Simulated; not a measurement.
# 1T-BiSI monolayer in a perpendicular field

Wanted: the out-of-plane response of the 1T-BiSI monolayer. A positive field points along +c.

Program: an electronic-structure code. Level of theory: plane-wave DFT, PBE-D3(BJ), built-in PAW (set soft_1); PAW set soft_1. Results are calculated unless marked as measured.

## 1. Set-up

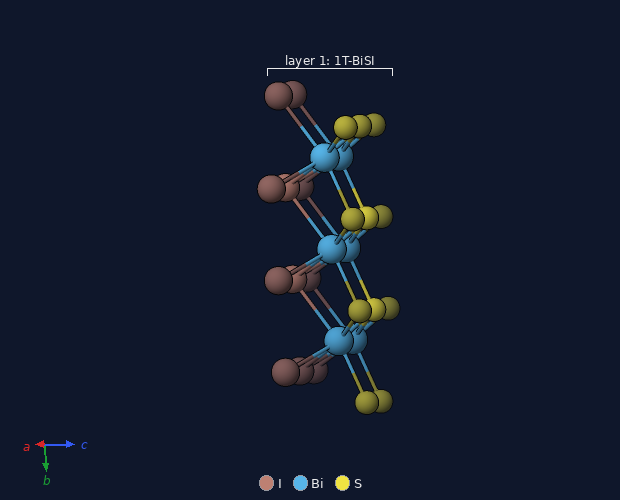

Start, viewed from the side, with the c axis across the page; iodine pink, bismuth blue, sulfur yellow. 1×2×1 cells are drawn. Some periodic images of atoms are drawn too.

The cell holds 3 atoms: 1 I, 1 Bi and 1 S. Its edges and angles: a = 4.237 Å, b = 4.237 Å, c = 36.971 Å, α = 90.0°, β = 90.0°, γ = 120.0°. Vacuum lies along c.

## 2. Relaxing the slab

The starting cell is a guess, so the in-plane lattice and the atoms are relaxed first, with the slab cut off from its images along the normal.

input.yaml

```yaml
crystal:
  lattice:
    - [4.237, 0.0, 0.0]
    - [-2.1185, 3.6693496358, 0.0]
    - [0.0, 0.0, 36.9712880095]
  atoms:
    - { symbol: I, position: [0.6666666667, 0.3333333333, 0.4598162768] }
    - { symbol: Bi, position: [0.0, 0.0, 0.5098325257] }
    - { symbol: S, position: [0.3333333333, 0.6666666667, 0.5401837232] }
  periodic: [true, true, false]
kpoints:
  mp_grid: { grid: [12, 12, 1] }
hamiltonian:
  xc: pbe
  dispersion: d3bj
  pseudopotentials: { kind: paw, paw: { folder: soft_1 } }
scf:
  occupations: { method: fermi_dirac, width: 0.05 }
  convergence: { dr2_threshold: 1.0e-09 }
relax:
  f_tol: 0.004
  max_steps: 90
  cell: {}
output:
  write_potential: true
  write_density: true
  volumetric_format: npy
```

Launch:

```bash
$ dft run input.yaml --threads 2 --pin off --max-ram 3072MiB --backend cpu --events-out ev --progress --plain --runs-dir out
```

Numbers of over 12 decimals in the logs are rounded to 6 here.

The program printed:

```text
Warning: relax.cell: scf.convergence.dr2_threshold = 1e-9 eV is looser than the 1.78301521914e-10 eV advised for a relaxation that steers and ends on the stress (1e-10 eV for each atom of the cell: 3, times the square of relax.cell.stress_2d_tol = 0.05 N/m over 13.0 Å (the atoms' height at the walk's start and 5 Å past either face), 3.855e-2 GPa, over a crystal's default 0.05). What an SCF threshold leaves in a stress goes as its square root, and in the free energy as the threshold itself, and one threshold admits the most on a small cell: [figures from the program's tests cut] Set scf.convergence.dr2_threshold to 1.78301521914e-10 eV or tighter. [rest of the remark cut]
Engine: dft, aarch64-unknown-linux-gnu
Pseudopotentials: kind: paw
Pseudopotential: I, paw, valence charge 17, recommended cutoff 420 eV (normal), soft_1/I.paw
Pseudopotential: Bi, paw, valence charge 15, recommended cutoff 420 eV (normal), soft_1/Bi.paw
Pseudopotential: S, paw, valence charge 6, recommended cutoff 420 eV (normal), soft_1/S.paw
Functional definition: PBE
  parameter kappa = 0.804
  parameter beta = 0.066725
  exchange = pbe_x(kappa = kappa, mu = beta*pi^2/3)
  correlation = pbe_c(beta = beta)
Crystal: 3 atoms, lattice volume = 574.794 Å³
Basis set: ecut = 420 eV, 11145 PW (Γ), exchange–correlation on 60×60×500 points (8 copies of the dense FFT grid, shifted against one another)
Bands: 23, of which v1, the nominal top of the filled ones, is band 19 counted from 1 (18 counted from 0)
Symmetry: 6 space group operations
Space group: P3m1 (ITA 156), of the structure as read, at distance tolerance 8.3e-5 Å
k-points: 19 of 144 (time reversal used)
Non-local potential: I, projectors of the file, l = 0: 2, l = 1: 2, l = 2: 2, l = 3: 1
Non-local potential: Bi, projectors of the file, l = 0: 2, l = 1: 2, l = 2: 2, l = 3: 1
Non-local potential: S, projectors of the file, l = 0: 2, l = 1: 2, l = 2: 1
PAW form: soft (Blöchl's): semilocal exchange-correlation on the pseudo side does not see the compensation charge
PAW one-centre angular grid: I, 590 points (default); XC on 64 Gauss nodes
PAW one-centre angular grid: Bi, 590 points (default); XC on 64 Gauss nodes
PAW one-centre angular grid: S, 110 points (default); XC on 64 Gauss nodes
Initial density: superposition of atomic densities (neutral atoms: chi_scale 0, normalization atom)
Initial wavefunctions: pseudopotential atomic-orbital guess
Functional: x = pbe(κ = 0.804, μ = 0.219515), c = pbe(β = 0.066725)
SCF iter   1: F=—  HF=-20816.646597 eV  |F-HF|=—  |Δ(HF+E_count)|=         —  Δρ=1.39e-2  dr2=3.12e0  ethr=3.10e-3  ⟨swp⟩=17.7  Hψ=3884  notcnv=0
preconditioner: auto → Resta (q_TF=auto, 1.735 Å⁻¹)  ε∞=1.5  [insulator: Δε(μ)=2.153 eV  Ē_g=9.543 eV  σ=0.050 eV  W_gap=1.00  n_scr=38 (ndim 8)  ℏωp=6.6 eV  f_vac=0.809  D(μ)=0.00/eV (n_scr^D=0)  ε∞_Penn≈1.5  vacuum switching on, ρ_ref=6.6e-3 e/Å³]
SCF iter   2: F=—  HF=-20816.483858 eV  |F-HF|=—  |Δ(HF+E_count)|=   1.63e-1  Δρ=1.11e-2  dr2=5.11e0  ethr=3.10e-3  ⟨swp⟩=6.1  Hψ=1291  notcnv=0
SCF iter   3: F=—  HF=-20816.014620 eV  |F-HF|=—  |Δ(HF+E_count)|=   4.69e-1  Δρ=4.88e-3  dr2=8.63e-1  ethr=3.10e-3  ⟨swp⟩=6.0  Hψ=1188  notcnv=0
SCF iter   4: F=—  HF=-20815.923282 eV  |F-HF|=—  |Δ(HF+E_count)|=   9.13e-2  Δρ=2.51e-3  dr2=6.37e-2  ethr=2.27e-3  ⟨swp⟩=3.6  Hψ=704  notcnv=0
SCF iter   5: F=—  HF=-20815.918525 eV  |F-HF|=—  |Δ(HF+E_count)|=   4.76e-3  Δρ=6.40e-4  dr2=3.78e-3  ethr=1.68e-4  ⟨swp⟩=4.2  Hψ=885  notcnv=0
SCF iter   6: F=—  HF=-20815.918456 eV  |F-HF|=—  |Δ(HF+E_count)|=   6.87e-5  Δρ=1.89e-4  dr2=2.56e-4  ethr=9.95e-6  ⟨swp⟩=2.6  Hψ=706  notcnv=0
SCF iter   7: F=—  HF=-20815.918499 eV  |F-HF|=—  |Δ(HF+E_count)|=   4.28e-5  Δρ=3.82e-5  dr2=7.13e-6  ethr=6.74e-7  ⟨swp⟩=3.0  Hψ=753  notcnv=0
SCF iter   8: F=—  HF=-20815.918523 eV  |F-HF|=—  |Δ(HF+E_count)|=   2.42e-5  Δρ=9.66e-6  dr2=1.48e-6  ethr=1.88e-8  ⟨swp⟩=3.6  Hψ=1021  notcnv=0
SCF iter   9: F=—  HF=-20815.918350 eV  |F-HF|=—  |Δ(HF+E_count)|=   1.73e-4  Δρ=1.91e-6  dr2=2.52e-8  ethr=3.91e-9  ⟨swp⟩=3.1  Hψ=760  notcnv=0
SCF iter  10: F=—  HF=-20815.918350 eV  |F-HF|=—  |Δ(HF+E_count)|=   1.05e-8  Δρ=8.61e-7  dr2=6.52e-9  ethr=6.64e-11  ⟨swp⟩=3.3  Hψ=987  notcnv=0
SCF iter  11: F=-20815.918350 eV  HF=-20815.918350 eV  |F-HF|=1.53e-10  |Δ(HF+E_count)|=  4.73e-10  Δρ=1.90e-7  dr2=5.41e-10  ethr=2.63e-12  ⟨swp⟩=10.2  Hψ=3735  notcnv=0
SCF 1 converged in 11 iterations: F = -20815.918350 eV  dr2 = 5.41e-10
  greatest PAW one-centre occupation: 0.999 electrons in one spin orbital (limit 2), on the I atom at site 0 (counted from 0), in its partial waves of l = 2
relax step   1: F+E_penalty+E_count = -20815.91835041 eV  Δ(F+E_penalty+E_count) = +0.000e0 eV  max|allowed force component| = 1.640e0 eV/Å  Δτ_max = 0.0000 Å  P = +2.341 N/m  Ω = 574.794 Å³  fix = [c, alpha, beta]  reactions: c +0.000 N/m  (11 SCF iters, accepted)
Crystal: 3 atoms, lattice volume = 577.856 Å³
Basis set: ecut = 420 eV, 11253 PW (Γ), exchange–correlation on 60×60×500 points (8 copies of the dense FFT grid, shifted against one another)
Initial density: handed on by an earlier stage of this run
Initial wavefunctions: those handed on with the density
iter 1 solved again at ethr=5.80e-4 eV; its pass at ethr=3.10e-3 eV (dr2=2.20e-1 eV) is discarded
SCF iter   1: F=—  HF=-20816.239845 eV  |F-HF|=—  |Δ(HF+E_count)|=         —  Δρ=2.56e-3  dr2=2.31e-1  ethr=5.80e-4  ⟨swp⟩=1.9  Hψ=3347  notcnv=0
preconditioner: auto → Resta (q_TF=auto, 1.733 Å⁻¹)  ε∞=1.5  [insulator: Δε(μ)=1.776 eV  Ē_g=8.876 eV  σ=0.050 eV  W_gap=1.00  n_scr=38 (ndim 8)  ℏωp=6.6 eV  f_vac=0.803  D(μ)=0.00/eV (n_scr^D=0)  ε∞_Penn≈1.5  vacuum switching on, ρ_ref=5.7e-3 e/Å³]
SCF iter   2: F=—  HF=-20816.313230 eV  |F-HF|=—  |Δ(HF+E_count)|=   7.34e-2  Δρ=4.10e-3  dr2=1.07e0  ethr=5.80e-4  ⟨swp⟩=6.2  Hψ=1286  notcnv=0  recentre
SCF iter   3: F=—  HF=-20816.214173 eV  |F-HF|=—  |Δ(HF+E_count)|=   9.91e-2  Δρ=1.39e-3  dr2=3.18e-2  ethr=5.80e-4  ⟨swp⟩=5.5  Hψ=1160  notcnv=0
SCF iter   4: F=—  HF=-20816.209372 eV  |F-HF|=—  |Δ(HF+E_count)|=   4.80e-3  Δρ=3.73e-4  dr2=6.64e-4  ethr=8.38e-5  ⟨swp⟩=3.3  Hψ=728  notcnv=0
SCF iter   5: F=—  HF=-20816.209335 eV  |F-HF|=—  |Δ(HF+E_count)|=   3.67e-5  Δρ=1.15e-4  dr2=5.02e-5  ethr=1.75e-6  ⟨swp⟩=3.8  Hψ=890  notcnv=0
SCF iter   6: F=—  HF=-20816.209377 eV  |F-HF|=—  |Δ(HF+E_count)|=   4.17e-5  Δρ=3.34e-5  dr2=6.19e-6  ethr=1.32e-7  ⟨swp⟩=2.5  Hψ=867  notcnv=0
SCF iter   7: F=—  HF=-20816.209382 eV  |F-HF|=—  |Δ(HF+E_count)|=   4.50e-6  Δρ=1.22e-5  dr2=1.44e-6  ethr=1.63e-8  ⟨swp⟩=3.5  Hψ=933  notcnv=0
[...]
SCF iter   4: F=—  HF=-20816.223911 eV  |F-HF|=—  |Δ(HF+E_count)|=   5.51e-4  Δρ=2.03e-4  dr2=1.13e-3  ethr=1.84e-5  ⟨swp⟩=1.5  Hψ=499  notcnv=0
SCF iter   5: F=—  HF=-20816.223804 eV  |F-HF|=—  |Δ(HF+E_count)|=   1.07e-4  Δρ=6.40e-5  dr2=6.41e-5  ethr=2.98e-6  ⟨swp⟩=1.8  Hψ=532  notcnv=0
SCF iter   6: F=—  HF=-20816.223784 eV  |F-HF|=—  |Δ(HF+E_count)|=   1.98e-5  Δρ=2.26e-5  dr2=2.02e-6  ethr=1.69e-7  ⟨swp⟩=2.7  Hψ=676  notcnv=0
SCF iter   7: F=—  HF=-20816.223607 eV  |F-HF|=—  |Δ(HF+E_count)|=   1.77e-4  Δρ=7.14e-6  dr2=6.55e-7  ethr=5.31e-9  ⟨swp⟩=3.6  Hψ=1024  notcnv=0
SCF iter   8: F=—  HF=-20816.223607 eV  |F-HF|=—  |Δ(HF+E_count)|=   7.87e-8  Δρ=1.79e-6  dr2=3.03e-8  ethr=1.72e-9  ⟨swp⟩=3.2  Hψ=845  notcnv=0
SCF iter   9: F=—  HF=-20816.223607 eV  |F-HF|=—  |Δ(HF+E_count)|=   1.75e-9  Δρ=6.03e-7  dr2=2.13e-9  ethr=7.98e-11  ⟨swp⟩=3.7  Hψ=963  notcnv=0
SCF iter  10: F=-20816.223607 eV  HF=-20816.223607 eV  |F-HF|=2.18e-11  |Δ(HF+E_count)|=   2.20e-9  Δρ=1.63e-7  dr2=2.44e-10  ethr=2.63e-12  ⟨swp⟩=12.0  Hψ=3373  notcnv=0
SCF 3 converged in 10 iterations: F = -20816.223607 eV  dr2 = 2.44e-10
relax step   3: F+E_penalty+E_count = -20816.22360704 eV  Δ(F+E_penalty+E_count) = -1.440e-2 eV  max|allowed force component| = 2.639e-1 eV/Å  Δτ_max = 0.0660 Å  P = -1.180 N/m  Ω = 576.762 Å³  energy of the carried Pulay correction = -2.579e-5 eV  fix = [c, alpha, beta]  reactions: c -0.000 N/m  (10 SCF iters, accepted)
[...]
relax step   4: F+E_penalty+E_count = -20816.24855656 eV  Δ(F+E_penalty+E_count) = -2.495e-2 eV  max|allowed force component| = 3.927e-2 eV/Å  Δτ_max = 0.0370 Å  P = -0.693 N/m  Ω = 563.228 Å³  energy of the carried Pulay correction = +1.533e-4 eV  fix = [c, alpha, beta]  reactions: c -0.000 N/m  (10 SCF iters, accepted)
[...]
relax step   5: F+E_penalty+E_count = -20816.25845789 eV  Δ(F+E_penalty+E_count) = -9.901e-3 eV  max|allowed force component| = 6.019e-2 eV/Å  Δτ_max = 0.0367 Å  P = -0.024 N/m  Ω = 546.399 Å³  energy of the carried Pulay correction = +3.820e-4 eV  fix = [c, alpha, beta]  reactions: c -0.000 N/m  (10 SCF iters, accepted)
[...]
relax step   6: F+E_penalty+E_count = -20816.25868434 eV  Δ(F+E_penalty+E_count) = -2.265e-4 eV  max|allowed force component| = 1.189e-2 eV/Å  Δτ_max = 0.0042 Å  P = -0.015 N/m  Ω = 546.465 Å³  energy of the carried Pulay correction = +3.811e-4 eV  fix = [c, alpha, beta]  reactions: c -0.000 N/m  (8 SCF iters, accepted)
[...]
relax step   7: F+E_penalty+E_count = -20816.25869968 eV  Δ(F+E_penalty+E_count) = -1.534e-5 eV  max|allowed force component| = 2.977e-4 eV/Å  Δτ_max = 0.0012 Å  P = +0.001 N/m  Ω = 546.315 Å³  energy of the carried Pulay correction = +3.832e-4 eV  fix = [c, alpha, beta]  reactions: c +0.000 N/m  (7 SCF iters, accepted)
Initial wavefunctions: pseudopotential atomic-orbital guess (no wavefunctions were taken with the density)
iter 1 solved again at ethr=2.92e-6 eV; its pass at ethr=3.10e-3 eV (dr2=1.11e-3 eV) is discarded
SCF iter   1: F=—  HF=-20816.258357 eV  |F-HF|=—  |Δ(HF+E_count)|=         —  Δρ=1.58e-5  dr2=3.11e-7  ethr=2.92e-6  ⟨swp⟩=4.8  Hψ=5314  notcnv=0
eigensolver tolerance schedule: the retry pair's looser diagonalisation over-reported the residual by 3561.99 of it (diagonalisation noise at an unbounded share of the residual, at the tolerance the schedule requests for it); recorded, not acted on — ethr = c·dr2/N_el stays at c = 1.0e-1
preconditioner: auto → Resta (q_TF=auto, 1.750 Å⁻¹)  ε∞=1.6  [insulator: Δε(μ)=2.034 eV  Ē_g=8.832 eV  σ=0.050 eV  W_gap=1.00  n_scr=20 (ndim 8)  ℏωp=6.7 eV  f_vac=0.797  D(μ)=0.00/eV (n_scr^D=0)  ε∞_Penn≈1.6  vacuum switching on, ρ_ref=5.7e-3 e/Å³]
SCF iter   2: F=—  HF=-20816.258356 eV  |F-HF|=—  |Δ(HF+E_count)|=   1.39e-6  Δρ=7.56e-6  dr2=8.88e-8  ethr=8.19e-10  ⟨swp⟩=5.4  Hψ=1536  notcnv=0
SCF iter   3: F=—  HF=-20816.258356 eV  |F-HF|=—  |Δ(HF+E_count)|=   1.20e-7  Δρ=3.47e-6  dr2=1.05e-7  ethr=2.34e-10  ⟨swp⟩=3.7  Hψ=998  notcnv=0
SCF iter   4: F=—  HF=-20816.258356 eV  |F-HF|=—  |Δ(HF+E_count)|=   4.20e-8  Δρ=2.17e-6  dr2=2.53e-7  ethr=2.34e-10  ⟨swp⟩=2.7  Hψ=703  notcnv=0  recentre
SCF iter   5: F=—  HF=-20816.258356 eV  |F-HF|=—  |Δ(HF+E_count)|=   2.39e-8  Δρ=1.76e-6  dr2=2.98e-8  ethr=2.34e-10  ⟨swp⟩=2.3  Hψ=560  notcnv=0
SCF iter   6: F=—  HF=-20816.258356 eV  |F-HF|=—  |Δ(HF+E_count)|=   4.79e-9  Δρ=5.59e-7  dr2=1.82e-9  ethr=7.83e-11  ⟨swp⟩=1.9  Hψ=515  notcnv=0
SCF iter   7: F=-20816.258356 eV  HF=-20816.258356 eV  |F-HF|=9.09e-11  |Δ(HF+E_count)|=  6.91e-10  Δρ=9.51e-8  dr2=2.26e-11  ethr=2.63e-12  ⟨swp⟩=17.4  Hψ=3814  notcnv=0
SCF 8 converged in 7 iterations: F = -20816.258356 eV  dr2 = 2.26e-11
relax step   8: F+E_penalty+E_count = -20816.25835590 eV  Δ(F+E_penalty+E_count) = +3.438e-4 eV  max|allowed force component| = 3.413e-4 eV/Å  Δτ_max = 0.0000 Å  P = -0.000 N/m  Ω = 546.315 Å³  fix = [c, alpha, beta]  reactions: c -0.000 N/m  stress off target by 3.14e-4 N/m on what of the cell is left free  SCF on the basis re-selected at this cell (its energy is not comparable with the rows above)  (7 SCF iters)
basis re-selected at this cell: Δ(F+E_penalty+E_count) = +3.438e-4 eV, ΔP = -0.001 N/m vs the last step (what re-selecting the basis moved, of the pressure what is left beyond the Pulay correction that the steps carried, after the strain that the cell walked since its last selection, with what the two solves' SCF thresholds leave and, on support functions, any second-order correction that the steps lacked; it is no m [...]
SCF converged after 7 iterations
Free energy (F): -20816.258356 eV
Harris-Foulkes:  -20816.258356 eV  (|F-HF|=9.09e-11)
Internal energy: -20816.258356 eV  (E = F + TS)
E sigma→0 (E₀):  -20816.258356 eV
Fermi energy:    -5.209372 eV
--- Per-component energies (eV) ---
  E_band       = -987.103348
  E_kinetic    = 514.609619
  E_local      = -70482.437067  (includes V_loc(G=0)·N_el)
  E_nonlocal   = 558.256587
  E_hartree    = 34687.337352
  E_xc         = -348.809541
  E_vxc        = -324.872613  (∫ρ·V_xc dr)
  E_paw        = -16052.055529  (= ΣΔE_a)
  E_vpaw       = -627.332308  (= ΣTr[D̂ρ^β])
  E_aug_tail   = -0.002294  (compensation charges beyond the density's cutoff)
  E_ewald      = 30307.588215
  E_disp       = -0.745699  (pairwise vdW)
  E_smearing   = -0.000000  (= −TS)
  E_closure    = 0.000000  (closes the sum)
  Σ components = -20816.258356   (vs F -20816.258356, Δ=0.00e0)
--- Forces (eV/Å), atoms counted from 1 ---
  atom   1  I      0.00000000     0.00000000    -0.00022548
  atom   2  Bi     0.00000000     0.00000000    -0.00011587
  atom   3  S      0.00000000    -0.00000000     0.00034124
  max |Σ_I F_I| component: 1.01e-7 eV/Å
--- 2D stress c σ (N/m, compression-positive) ---
       -0.000314       0.000000       0.000000
        0.000000      -0.000314      -0.000000
        0.000000      -0.000000      -0.000000
  P = ½ c Tr σ = -0.0003 N/m
--- Band table (eV; the first three rows and the last of 19) ---
  k-point 0: bands = [... 15 lower, -7.6447, -6.7809, -6.5185, -6.5185, -4.2704, -3.3926, -3.3926, -0.7400]
  k-point 1: bands = [... 15 lower, -7.6290, -6.8715, -6.5420, -6.5109, -4.0904, -3.3763, -3.2819, -0.6268]
  k-point 2: bands = [... 15 lower, -7.7351, -7.3554, -6.6163, -6.3182, -3.9974, -3.0163, -3.0140, -0.3999]
  k-point 18: bands = [... 15 lower, -9.2087, -7.4690, -7.4544, -6.6544, -2.6836, -2.6148, -2.2348, 1.3561]
--- Relaxed structure (7 steps of the walk, 7 accepted, 1 SCFs on fresh bases) ---
  F+E_penalty+E_count = -20816.25835590 eV   max|allowed force component| = 3.413e-4 eV/Å   (the final SCF, on the basis selected at the relaxed cell)
  cell:  # Å, volume = 546.3150 Å³
    - [4.130703, -3.9337816039443785e-18, 0]
    - [-2.065351, 3.577294, 0]
    - [0, 0, 36.9712880095]
  atoms:
    - { symbol: I, position: [0.666667, 0.333333, 0.451546] }
    - { symbol: Bi, position: [9.106011821562276e-19, 0, 0.510772] }
    - { symbol: S, position: [0.333333, 0.666667, 0.547514] }
```

Run time: 1.9 min. Hardware: 2 threads of Arm Neoverse V1, shared host; peak memory 0.74 GiB; 3.8 min of CPU time.

Relaxation path:

```tsv
step	energy less that of the first step (eV)	largest force component (eV/Å)	volume (Å³)
1	0.0000	1.6402	574.79
2	-0.2909	0.3240	577.86
3	-0.3053	0.2639	576.76
4	-0.3302	0.0393	563.23
5	-0.3401	0.0602	546.40
6	-0.3403	0.0119	546.46
7	-0.3403	0.0003	546.32
8*	-0.3400	0.0003	546.32
```

Relaxation steps marked * repeat the geometry before them on a plane-wave basis chosen anew for their cell, so energy and pressure can jump there.

Forces are held to the 6 operations that the run works with; a distortion that breaks them can't arise in this run.

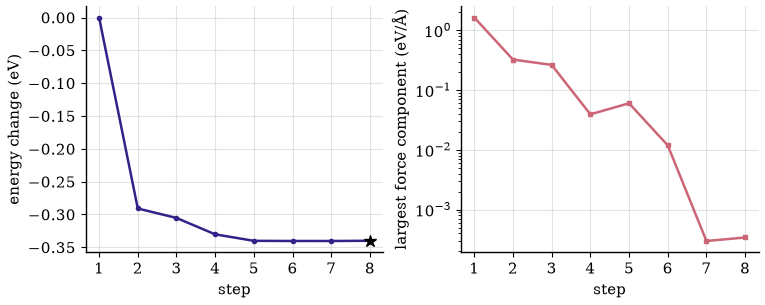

Energy and largest force along the relaxation. Stars mark steps on a basis chosen anew.

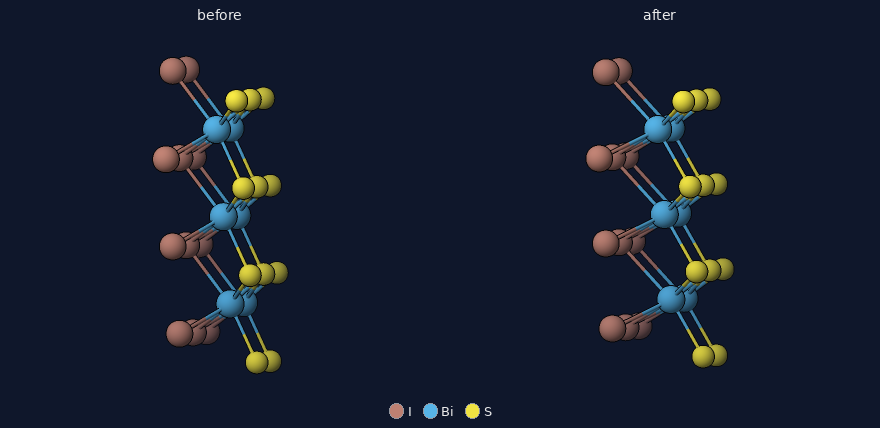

Before and after, at one scale.

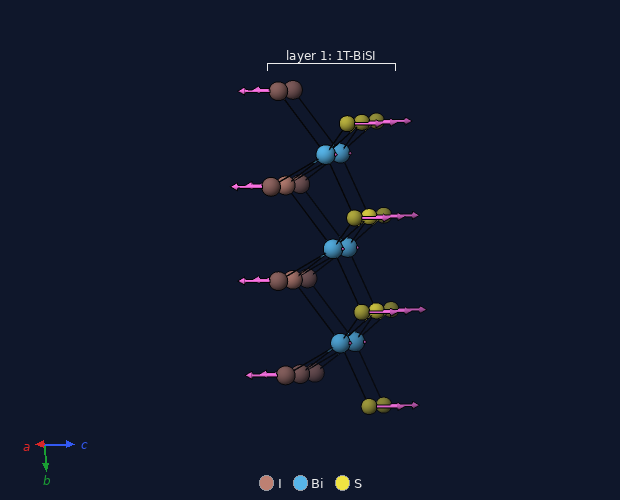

Displacements in the relaxation, exaggerated, measured against the changing cell; the longest in the cell stands for 0.31 Å. 1×2×1 cells are drawn. Some periodic images of atoms are drawn too.

```tsv
cell as run	before	after	change
a (Å)	4.237	4.131	-2.5 %
b (Å)	4.237	4.131	-2.5 %
```

The atoms that moved most (Å, along periodic axes as changes of fractional coordinates times the final cell, across vacuum about the mean position):

```tsv
atom	dx	dy	dz	length
I1	0.000	0.000	-0.306	0.306
S3	0.000	0.000	0.271	0.271
Bi2	0.000	0.000	0.035	0.035
```

Final coordinates:

```xyz
3
Lattice="4.1307 0.0000 0.0000 -2.0654 3.5773 0.0000 0.0000 0.0000 36.9713" Properties=species:S:1:pos:R:3
I     2.0654    1.1924   16.6942
Bi    0.0000    0.0000   18.8839
S     0.0000    2.3849   20.2423
```

Numbers from this step:

- gap on the k-mesh: 2.034 eV

The lattice constant a goes from 4.237 to 4.131 Å.

(Part 1 of 2 ends here.)

[Logs are printed without paths, hosts, clocks, repeated set-up lines and the standing remarks that a program may print on its own settings, such as how far it seeks lower states.]

[Hosts, paths, dates, database ids (printed as entryN), source tags and the programs' standing remarks are cut or masked in the printed files.]

[Maps of the electrostatic potential energy from the program leave out the sawtooth potential of an applied field or a dipole correction, so their vacuum need not be flat; planar profiles and work functions include it.]
